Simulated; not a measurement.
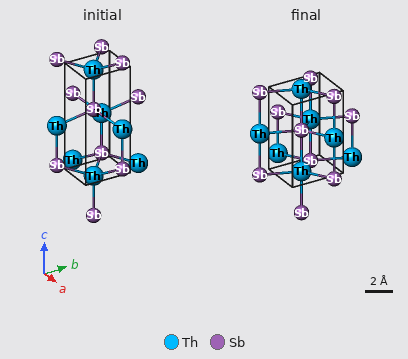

The structure of a crystal of ThSb (built on the wurtzite type) (coarse preliminary run) before (left) and after (right) a relaxation, at one scale.

The picture is a ball-and-stick view of the cell of the calculation, seen slightly off an axis.

Method: DFT PBEsol, scalar-relativistic, plane waves, PAW. (plane-wave cutoff 420 eV; k-point mesh 4 × 4 × 2; occupations gaussian; smearing width 0.05 eV; no spin polarisation; cell relaxed at fixed volume; force threshold 0.04 eV/Å; at most 40 steps)

### Summarise the run.

The energy falls by 341 meV per atom in 9 accepted moves (10 points after the start). Largest force component: 0.063 eV/Å at the start, 0.0053 eV/Å at the end. The pressure goes from −3.34 to −7.68 GPa. The SCF was repeated once at an unchanged geometry on a basis and grid sized afresh for the cell, which shifted the energy by 5.9 meV per atom at most. The largest moves relative to the cell, 0.40 Å, are those of Th and Sb atoms. Largest moves by element: Th 0.40 Å, Sb 0.40 Å. The drawn cell changes at constant volume: a = b 5.077 → 5.759 Å (+13.4 %), c 8.315 → 6.462 Å (−22.3 %). Some distances before and after: Sb–Th 5.199 → 3.232 Å, Sb–Th 3.111 → 3.325 Å, Sb–Th 3.116 → 3.230 Å. New bonds form: Sb–Th (5.20 → 3.23 Å). Bond angles that change, for instance: Sb–Th–Sb 109.6° → 90.0°, Th–Sb–Th 109.6° → 90.0°, Sb–Th–Sb 109.4° → 120.0°. The space group (tolerance 0.01 Å) goes from P6_3mc (No. 186) to P6_3/mmc (No. 194). The run took roughly 80 core-seconds on a shared host.

Limits of the set-up: the k-point mesh is coarse for a cell with partly filled bands.
